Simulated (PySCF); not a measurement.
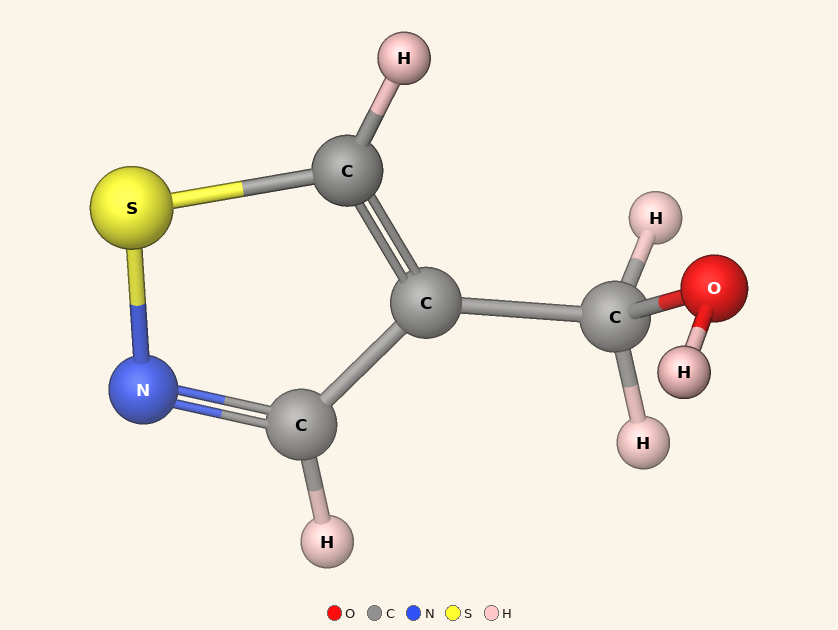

Orthographic view. Depth is shown by fading: the farther an atom, the more it takes the colour of the background. The computed structure is the end point of a GFN2-xTB optimisation. No frequency run is at hand to confirm it as a minimum.

Q: Give the standard InChI.

A: InChI=1S/C4H5NOS/c6-2-4-1-5-7-3-4/h1,3,6H,2H2

The TDDFT CAM-B3LYP/def2-SVPD run behind this (12 atoms in its input) took 36 s of wall time on one thread (processor not recorded).
